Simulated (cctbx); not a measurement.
# What bonding does to the structure factors of VH₂

VH₂ (space group Fm3̄m, No. 225), a = 4.226 Å. Static structure factors of the conventional cell, from a PBE density from GPAW (a 550 eV cutoff and 9 × 9 × 9 k-points), are set against those of free spherical atoms at the same places. The cell and the atoms were relaxed with PBE first. The run is spin-polarised and started ferromagnetic.

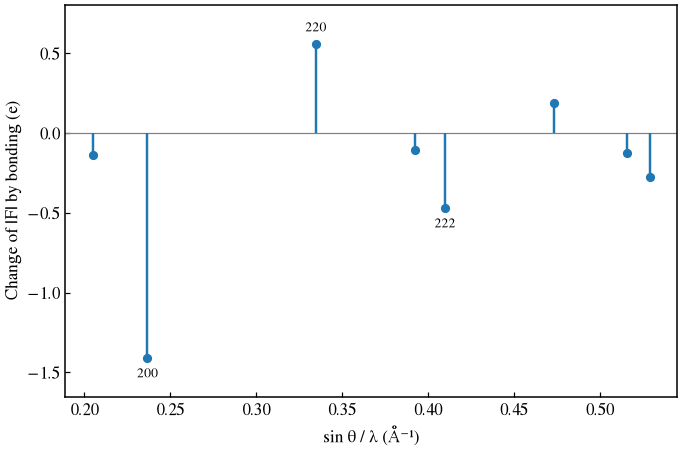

Among the reflections shown the largest change is on 200: |F| goes from 60.45 to 59.04 e, a change of −2.3 %. Past 0.33 Å⁻¹ no reflection shown changes by more than 0.56 e. The outer electrons, which bonding moves, are spread out in space, so they scatter to low angles; the compact cores rule the rest.

| reflection | d (Å) | free atoms (e) | crystal (e) | change (e) |
| --- | --- | --- | --- | --- |
| 111 | 2.440 | 67.12 | 66.98 | −0.139 |
| 200 | 2.113 | 60.45 | 59.04 | −1.409 |
| 220 | 1.494 | 53.75 | 54.31 | 0.559 |
| 311 | 1.274 | 46.84 | 46.73 | −0.106 |
| 222 | 1.220 | 44.45 | 43.98 | −0.469 |
| 400 | 1.057 | 41.09 | 41.28 | 0.189 |
| 331 | 0.970 | 37.79 | 37.67 | −0.126 |
| 420 | 0.945 | 36.59 | 36.32 | −0.276 |

Whether VH₂ takes this structure at room conditions isn't tested here.

Values given without a source come from calculations.

Wall times in the study that this comes from, which may hold more runs than are used here (VH2), all on 1 thread of Intel Xeon at 2.80GHz (Skylake/Cascade Lake), shared host:

| program | run | level | atoms | k-mesh | cutoff | wall time |
| --- | --- | --- | --- | --- | --- | --- |
| GPAW | SCF and density | PBE, spin-polarised | 3 | 9×9×9 | 550 eV | 46 s |
| cctbx | structure factors | – | – | – | – | 0.54 s |

Each time is that of one step. Some steps read the files of earlier runs, which need not all be listed here.
